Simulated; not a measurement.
# Simulated scanning tunnelling microscopy of Ag(533)

Constant-current images of Ag(533), simulated with PBE, 20 × 8 k-points in the plane, at a sample bias of −0.4 V and +0.4 V. Heights count from the topmost atom.

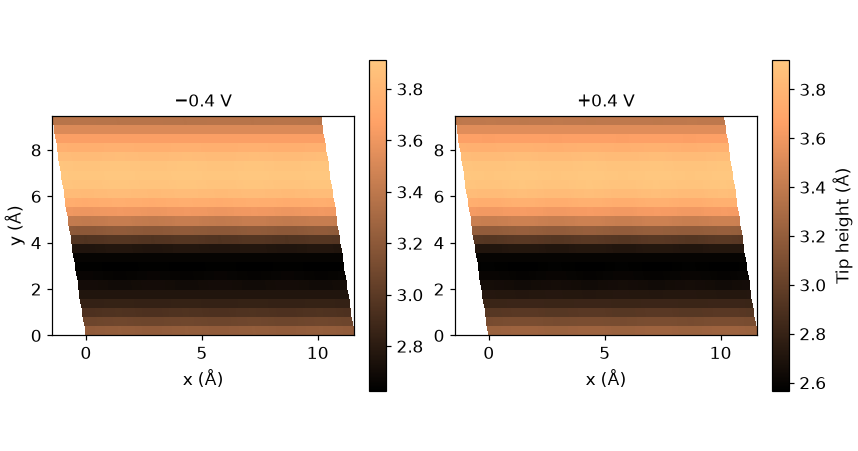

At −0.4 V, where electrons tunnel out of filled states of the sample, the tip stands highest along rows of Ag atoms, the edges of this face's steps, and its height varies by 1.29 Å. At +0.4 V, where electrons tunnel into empty states of the sample, the tip stands highest along rows of Ag atoms, the edges of this face's steps, and its height varies by 1.36 Å. Both polarities show the maximum at the same kind of site. The images rest on the density of states at the tip's centre (Tersoff–Hamann), without a real tip's shape or forces.

Run time: 5.1 min on 4 threads of Arm Neoverse V1, shared host (SCF and DOS, PBE, Ag, 11 atoms, k-mesh 20×8×1, cutoff 420 eV).
